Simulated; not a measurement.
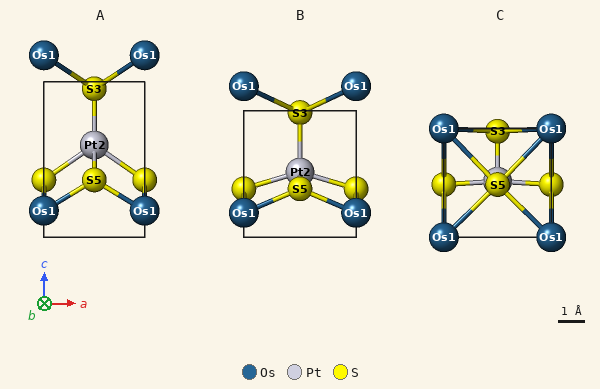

3 geometries from one relaxation of a crystal of OsPtS3 (built on the tetragonal perovskite type) (coarse preliminary run), in shuffled order. A ball-and-stick model of the cell of the calculation, seen along the b axis.

Case: tetragonal perovskite type (P4mm, No. 99).

Level of theory: DFT PBE, scalar-relativistic, plane waves, PAW. Set-up: plane-wave cutoff 420 eV; k-point mesh 4 × 4 × 4; occupations gaussian; smearing width 0.1 eV; no spin polarisation; cell and atoms relaxed; force threshold 0.04 eV/Å; at most 70 steps.

**Put them in the order of the run, from the start to the converged end.**

C, B, A. They are steps 0, 6, 21, at +7.018 eV per cell of the calculation, +0.747 eV per cell of the calculation relative to the last. The largest move relative to the cell is that of the Os atom, 1.06 Å along +c. By element the largest moves are Os 1.06 Å, S 0.72 Å, Pt 0.49 Å. The volume changes by +25.8 %, with a = b 4.269 → 4.007 Å (−6.1 %), c 4.323 → 6.175 Å (+42.9 %). Some distances before and after: Os–S 3.084 → 5.344 Å, Pt–S 2.334 → 3.935 Å, Os–S 2.992 → 2.346 Å, Pt–S 2.138 → 2.437 Å. Bonds break, among them: Pt–S (2.33 → 3.93 Å). Bond angles that change, for instance: Pt–S–Pt 173.0° → 110.6°, S–Pt–S 173.0° → 110.6°, S–Pt–S 93.5° → 124.7°. The space group stays P4mm (No. 99). After 18 accepted moves (21 points after the start) the energy has fallen by 7.018 eV per cell of the calculation. Largest force component: 7.2 eV/Å at the start, 0.01 eV/Å at the end. The pressure goes from 38.39 to 0.10 GPa. The SCF was repeated 3 times at an unchanged geometry on a basis and grid sized afresh for the cell, which shifted the energy by 0.150 eV per cell of the calculation at most. The run took 100 s on 1 thread of Arm Neoverse V2 (shared host), peak memory 0.36 GiB.
